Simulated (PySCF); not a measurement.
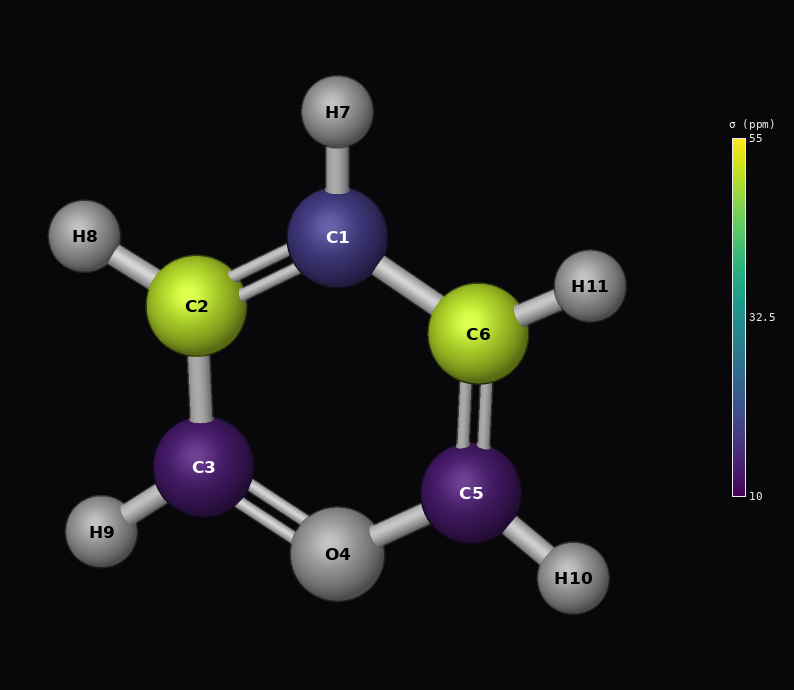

Atoms are coloured by their isotropic NMR shieldings (C only, the others grey). The species has charge +1 and is a spin singlet. The geometry was computed by an optimisation with GFN2-xTB. No frequency run is at hand to confirm it as a minimum. Properties computed with GIAO PBE0/pcSseg-1 NMR shielding, non-relativistic, gas phase (PySCF 2.14.0).

List the isotropic NMR shieldings of the C atoms.

| atom | σ (ppm) |
| --- | --- |
| C1 | 17.8 |
| C2 | 50.2 |
| C3 | 13.2 |
| C5 | 13.2 |
| C6 | 50.2 |

The PBE0/pcSseg-1 NMR shielding run behind this (11 atoms in its input) needed 10 s (wall time) on one thread (processor not recorded).
